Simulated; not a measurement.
## Sensitivity of the G0W0 gap of SrCl2 (fluorite (111) film, 2 layers)

A base run on SrCl2 (fluorite (111) film, 2 layers), then changed inputs.

Calculated with an electronic-structure code; G0W0 on LDA, plane waves, PAW.

### 1. Set-up

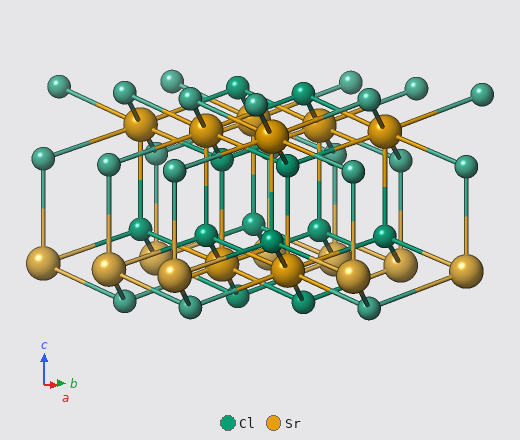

The cell as given, from the side, with the c axis up (chlorine teal, strontium orange). 2×1×1 cells are drawn. Some periodic images of atoms are drawn too.

The cell holds 6 atoms: 4 Cl and 2 Sr. Its edges and angles: a = 4.933 Å, b = 4.933 Å, c = 34.600 Å, α = 90.0°, β = 90.0°, γ = 120.0°. It derives from SrCl2. Vacuum lies along c.

The structure was relaxed with LDA (ions only). The runs that relaxed it are not among those shown. The default PAW set here is soft_2. Its files were made with PBE. The Coulomb interaction is cut off across the vacuum.

### 2. The base run: 3×3×1 mesh, 867 empty bands, screening to 65 eV

Now the one-shot GW correction: screening in the RPA, then the self-energy of the levels asked for.

Contents of input.yaml:

```yaml
crystal:
  lattice:
    - [4.9332718803, 0.0, 0.0]
    - [-2.4666359402, 4.2723387721, 0.0]
    - [0.0, 0.0, 34.6]
  atoms:
    - { symbol: Cl, position: [0.6666666667, 0.3333333333, 0.5283983779] }
    - { symbol: Sr, position: [0.0, 0.0, 0.5542290887] }
    - { symbol: Cl, position: [0.3333333333, 0.6666666667, 0.5823571795] }
    - { symbol: Cl, position: [0.3333333333, 0.6666666667, 0.4176428205] }
    - { symbol: Sr, position: [0.6666666667, 0.3333333333, 0.4457709113] }
    - { symbol: Cl, position: [0.0, 0.0, 0.4716016221] }
  periodic: [true, true, false]
kpoints:
  mp_grid: { grid: [3, 3, 1] }
hamiltonian:
  xc: lda
scf:
  occupations: { method: fixed }
  convergence: { dr2_threshold: 1.0e-10 }
gw:
  n_empty_bands: 867
  ecut_chi: 65.0
  qp_bands: [v2, c2]
  qp_kpoints: band_edges
  screening: { model: contour_deformation }
```

Command:

```console
> dft run input.yaml --threads 4 --pin off --max-ram 17510MiB --backend cpu --events-out ev --progress --plain --runs-dir out
```

Numbers of over 12 decimals in the logs are rounded to 6 here.

The program printed:

```text
Engine: dft, aarch64-unknown-linux-gnu
Pseudopotentials: kind: paw
Pseudopotential: Cl, paw, valence charge 7, recommended cutoff 420 eV (normal), Cl.paw
Pseudopotential: Sr, paw, valence charge 10, recommended cutoff 420 eV (normal), Sr.paw
Functional definition: SPW92
  exchange = slater_x
  correlation = pw_c
Crystal: 6 atoms, lattice volume = 729.251 Å³
Basis set: ecut = 420 eV, 14269 PW (Γ)
Bands: 30, of which v1, the nominal top of the filled ones, is band 24 counted from 1 (23 counted from 0)
Symmetry: 12 space group operations
Space group: P-3m1 (ITA 164), of the structure as read, at distance tolerance 9.0e-5 Å
k-points: 3 of 9
Non-local potential: Cl, projectors of the file, l = 0: 2, l = 1: 2, l = 2: 2
Non-local potential: Sr, projectors of the file, l = 0: 3, l = 1: 2, l = 2: 2
PAW form: soft (Blöchl's): semilocal exchange-correlation on the pseudo side does not see the compensation charge
PAW frozen core: Cl, regenerated for the run's functional, and the local potential with it (the file was generated under x = pbe(κ = 0.804, μ = 0.219515), c = pbe(β = 0.066725))
PAW frozen core: Sr, regenerated for the run's functional, and the local potential with it (the file was generated under x = pbe(κ = 0.804, μ = 0.219515), c = pbe(β = 0.066725))
PAW one-centre angular grid: Cl, 110 points (default); XC on 64 Gauss nodes
PAW one-centre angular grid: Sr, 110 points (default); XC on 64 Gauss nodes
Initial density: superposition of atomic densities (neutral atoms: chi_scale 0, normalization atom), corrected by the library's trained network
Initial wavefunctions: pseudopotential atomic-orbital guess
Functional: x = slater, c = lda
SCF iter   1: F=—  HF=-11079.319544 eV  |F-HF|=—  |Δ(HF+E_count)|=         —  Δρ=2.96e-3  dr2=6.82e-2  ethr=1.77e-3  ⟨swp⟩=8.3  Hψ=545  notcnv=0  defer=14
preconditioner: auto → Resta (q_TF=auto, 1.734 Å⁻¹)  ε∞=1.4  [insulator: Δε(μ)=4.949 eV  Ē_g=13.622 eV  n_scr=84 (ndim 8)  ℏωp=9.1 eV  f_vac=0.747  ε∞_Penn≈1.4  vacuum switching on, ρ_ref=1.3e-2 e/Å³]
SCF iter   2: F=—  HF=-11079.299929 eV  |F-HF|=—  |Δ(HF+E_count)|=   1.96e-2  Δρ=1.32e-3  dr2=5.98e-3  ethr=1.42e-4  ⟨swp⟩=4.3  Hψ=228  notcnv=0  defer=12
SCF iter   3: F=—  HF=-11079.299101 eV  |F-HF|=—  |Δ(HF+E_count)|=   8.28e-4  Δρ=4.32e-4  dr2=8.43e-4  ethr=1.25e-5  ⟨swp⟩=4.7  Hψ=167  notcnv=0  defer=11
SCF iter   4: F=—  HF=-11079.299033 eV  |F-HF|=—  |Δ(HF+E_count)|=   6.77e-5  Δρ=4.11e-5  dr2=1.38e-5  ethr=1.76e-6  ⟨swp⟩=2.3  Hψ=138  notcnv=0  defer=11
SCF iter   5: F=—  HF=-11079.299033 eV  |F-HF|=—  |Δ(HF+E_count)|=   1.88e-7  Δρ=1.55e-5  dr2=2.45e-6  ethr=2.87e-8  ⟨swp⟩=3.0  Hψ=213  notcnv=0  defer=11
[...]
SCF 1 converged in 10 iterations: F = -11079.299033 eV  dr2 = 8.22e-12
[...]
NSCF: frozen V_eff on 3 k-points
G₀W₀ screening: q 1/3
[... further progress lines ...]
NSCF: frozen V_eff on 1 k-points
SCF converged after 10 iterations
Free energy (F): -11079.299033 eV
Harris-Foulkes:  -11079.299033 eV  (|F-HF|=6.18e-11)
Internal energy: -11079.299033 eV  (E = F + TS)
E sigma→0 (E₀):  -11079.299033 eV
Fermi energy:    -7.228875 eV
--- Per-component energies (eV) ---
  E_band       = -779.481000
  E_kinetic    = 1134.273998
  E_local      = -64095.140308  (includes V_loc(G=0)·N_el)
  E_nonlocal   = 532.610968
  E_hartree    = 31269.118320
  E_xc         = -766.993560
  E_vxc        = -809.693762  (∫ρ·V_xc dr)
  E_paw        = -7695.272426  (= ΣΔE_a)
  E_vpaw       = -79.768625  (= ΣTr[D̂ρ^β])
  E_aug_tail   = 0.000394  (compensation charges beyond the density's cutoff)
  E_ewald      = 28540.753344
  E_core_change = 1.350238  (= ΣΔE_core)
  E_smearing   = -0.000000  (= −TS)
  E_closure    = -0.000000  (closes the sum)
  Σ components = -11079.299033   (vs F -11079.299033, Δ=0.00e0)
--- Band table (eV) ---
  k-point 0: bands = [... 20 lower, -7.7100, -7.6001, -7.4436, -7.4436, -2.1760, -1.4726 (-1.4726°), -1.1138, -1.1138, ... 2 higher]
  k-point 1: bands = [... 20 lower, -7.5593, -7.5415, -7.4542, -7.2388, -1.4420, -1.0483 (-1.0483°), -0.8409 (-0.8409°), -0.7667 (-0.7667°), ... 2 higher]
  k-point 2: bands = [... 20 lower, -7.5024, -7.4613, -7.4613, -7.2289, -1.2465, -0.8567, -0.8567, -0.3931, ... 2 higher]
  ° read free of the cell's end (the report's vacuum.weakly_bound_levels)
--- G₀W₀: contour deformation, 5 samples at zero and on the imaginary axis and 1 off it, 9 q-points, 867 empty bands' worth ---
  eigenvalues of the whole cell's RPA ε∞ on this k-mesh (on a slab, of 1 + 4πα/V) = 1.1497, 1.4496, 1.4496; static W/v taken at q = 0 is 0.759711
  gw.qp_kpoints: band_edges: 3 of 3 stored k-points solved, in 1 pass; an edge of the gap read off the rows below is read off those points alone
    ik  band        ε_KS         Σx   Σc(E_QP)       V_xc       Z   E_QP_lin       E_QP  E_QP is
     0    23     -7.4436   -20.8647     2.5138   -16.7599  0.8033    -9.0661    -9.0346  root
     0    24     -7.4436   -20.8647     2.5138   -16.7599  0.8033    -9.0661    -9.0346  root
     0    25     -2.1760    -3.8610    -2.6344    -7.7634  0.8756    -0.8947    -0.9081  root
     0    26     -1.4726    -3.2935    -2.1462    -6.6001  0.8843    -0.3007    -0.3122  root
     1    23     -7.4542   -20.5520     2.5361   -16.3878  0.8014    -9.1174    -9.0823  root
     1    24     -7.2388   -20.6700     2.5283   -16.5289  0.8020    -8.8851    -8.8515  root
     1    25     -1.4420    -5.1886    -3.2233   -10.1400  0.8537     0.3160     0.2860  root
     1    26     -1.0483    -4.1372    -2.7165    -8.3606  0.8678     0.4810     0.4585  root
     2    23     -7.4613   -20.6235     2.4767   -16.5746  0.8039    -9.0638    -9.0334  root
     2    24     -7.2289   -20.7042     2.5187   -16.5910  0.8017    -8.8561    -8.8234  root
     2    25     -1.2465    -5.6385    -3.3058   -10.6768  0.8483     0.5167     0.4860  root
     2    26     -0.8567    -5.0678    -3.2302   -10.0774  0.8536     0.9575     0.9227  root
```

Run time: 4 min. Hardware: 4 threads of Arm Neoverse V1, shared host; peak memory 6.6 GiB; 16 min of CPU time.

Reading the cycles: dr2 is the Hartree energy of the density residual (eV), the measure of convergence; HF is the Harris–Foulkes estimate of the energy, which meets the free energy F at convergence.

This step gave:

```yaml
bands_summed: 891
plane_waves_in_the_screening_matrix: 879
q_points_in_the_mesh: 9
g0w0_gap_on_the_mesh: 7.915 eV
k_of_the_valence_top: 0.3333, 0.3333, 0
k_of_the_conduction_bottom: 0, 0, 0
starting_gap_on_the_mesh: 5.053 eV
z_at_the_valence_top: 0.8017
z_at_the_conduction_bottom: 0.8756
least_direct_g0w0_gap_on_the_computed_points: 8.127 eV
```

The gap on the mesh goes from 5.05 eV to 7.92 eV, a correction of +2.86 eV. Between the two edge states, bare exchange in place of the xc potential would open the gap by 8.02 eV, and correlation takes back 5.15 eV.

### 3. Variant: guard bands

input.yaml, as its differences from that of step 2:

```diff
@@ -19,6 +19,5 @@
   occupations: { method: fixed }
-  convergence: { dr2_threshold: 1.0e-10 }
 gw:
-  n_empty_bands: 867
-  ecut_chi: 65.0
+  n_empty_bands: 1184
+  ecut_chi: 80
   qp_bands: [v2, c2]
@@ -26 +25,2 @@
   screening: { model: contour_deformation }
+  n_guard_bands: 2
```

The program printed:

```text
[...]
Crystal: 6 atoms, lattice volume = 729.251 Å³
Basis set: ecut = 420 eV, 14269 PW (Γ)
Bands: 30, of which v1, the nominal top of the filled ones, is band 24 counted from 1 (23 counted from 0)
Symmetry: 12 space group operations
[...]
k-points: 3 of 9
[...]
SCF iter   1: F=—  HF=-11079.319544 eV  |F-HF|=—  |Δ(HF+E_count)|=         —  Δρ=2.96e-3  dr2=6.82e-2  ethr=1.77e-3  ⟨swp⟩=8.3  Hψ=545  notcnv=0  defer=14
[...]
SCF iter   7: F=-11079.299033 eV  HF=-11079.299033 eV  |F-HF|=1.60e-8  |Δ(HF+E_count)|=   7.55e-8  Δρ=1.45e-6  dr2=2.07e-8  ethr=2.08e-10  ⟨swp⟩=31.0  Hψ=882  notcnv=0
SCF 1 converged in 7 iterations: F = -11079.299033 eV  dr2 = 2.07e-8
[...]
NSCF: frozen V_eff on 3 k-points
G₀W₀ screening: q 1/3
[... further progress lines ...]
[...]
SCF converged after 7 iterations
Free energy (F): -11079.299033 eV
[...]
Internal energy: -11079.299033 eV  (E = F + TS)
E sigma→0 (E₀):  -11079.299033 eV
Fermi energy:    -7.228926 eV
[...]
--- Band table (eV) ---
  k-point 0: bands = [... 20 lower, -7.7101, -7.6002, -7.4437, -7.4437, -2.1761, -1.4726 (-1.4726°), -1.1138, -1.1138, ... 2 higher]
  k-point 1: bands = [... 20 lower, -7.5594, -7.5416, -7.4543, -7.2388, -1.4420, -1.0483 (-1.0483°), -0.8409 (-0.8409°), -0.7667 (-0.7667°), ... 2 higher]
  k-point 2: bands = [... 20 lower, -7.5025, -7.4614, -7.4614, -7.2289, -1.2465, -0.8567, -0.8567, -0.3931, ... 2 higher]
  ° read free of the cell's end (the report's vacuum.weakly_bound_levels)
[...]
0    23     -7.4437   -20.8648     2.4293   -16.7600  0.8009    -9.1545    -9.1192  root
     0    24     -7.4437   -20.8648     2.4293   -16.7600  0.8009    -9.1545    -9.1192  root
     0    25     -2.1761    -3.8610    -2.6450    -7.7634  0.8753    -0.9056    -0.9187  root
     0    26     -1.4726    -3.2935    -2.1632    -6.6001  0.8840    -0.3181    -0.3293  root
     1    23     -7.4543   -20.5522     2.4531   -16.3880  0.7990    -9.2046    -9.1654  root
     1    24     -7.2388   -20.6701     2.4428   -16.5290  0.7996    -8.9747    -8.9370  root
     1    25     -1.4420    -5.1886    -3.2631   -10.1400  0.8534     0.2746     0.2462  root
     1    26     -1.0483    -4.1372    -2.7489    -8.3606  0.8675     0.4475     0.4261  root
     2    23     -7.4614   -20.6236     2.3919   -16.5747  0.8015    -9.1524    -9.1184  root
     2    24     -7.2289   -20.7043     2.4326   -16.5911  0.7993    -8.9464    -8.9096  root
     2    25     -1.2465    -5.6385    -3.3516   -10.6768  0.8479     0.4691     0.4402  root
     2    26     -0.8567    -5.0678    -3.2724   -10.0774  0.8533     0.9133     0.8804  root
```

The job ended after 7.7 min (4 threads; peak memory 10 GiB).

The G0W0 gap on the mesh is 7.991 eV.

Against the base:

```tsv
setting	base	variant
empty bands	867	1184
screening cutoff (eV)	65.0	80
n guard bands	-	2
```

```tsv
quantity	variant	base
starting gap on the mesh	5.053	5.053
G0W0 gap on the mesh	7.991	7.915
least direct G0W0 gap on the computed points	8.201	8.127
Z at the valence top	0.799	0.802
Z at the conduction bottom	0.875	0.876
```

### 4. Results

```json
{
  "base": "7.92 eV, 4 min",
  "guard bands": "7.99 eV, 7.7 min"
}
```

What this shows: Guard bands: the gap moves by +0.08 eV. The variant differs from the base in empty bands, screening cutoff and n guard bands together, so the change can't be laid to one of them. All runs here use a coarse mesh and modest cutoffs; they test settings and are not final values. In a film the band edges may be surface states, so its gap need not approach the bulk's. At these cutoffs the gaps of films stand short of the band limit, often by tenths of an eV, while the trend with thickness is less touched. The mesh in the plane is coarse for a sheet; gap and any exciton binding can still move on denser ones. The many-body steps are scalar-relativistic: spin-orbit coupling is not in them.

[Paths, hosts, dates, memory and timing lines, banners, echoed tables and standing remarks are left out of the program output.]

[Logs are printed without paths, hosts, clocks, repeated set-up lines and the standing remarks that a program may print on its own settings, such as how far it seeks lower states.]

[Runs of the session that timed out or met a known fault of the program may be left out.]

[Cells called generated may have been cut or substituted from an entry of the Crystallography Open Database or the Materials Project.]

[Hosts, paths, dates, database ids (printed as entryN), source tags and the programs' standing remarks are cut or masked in the printed files.]
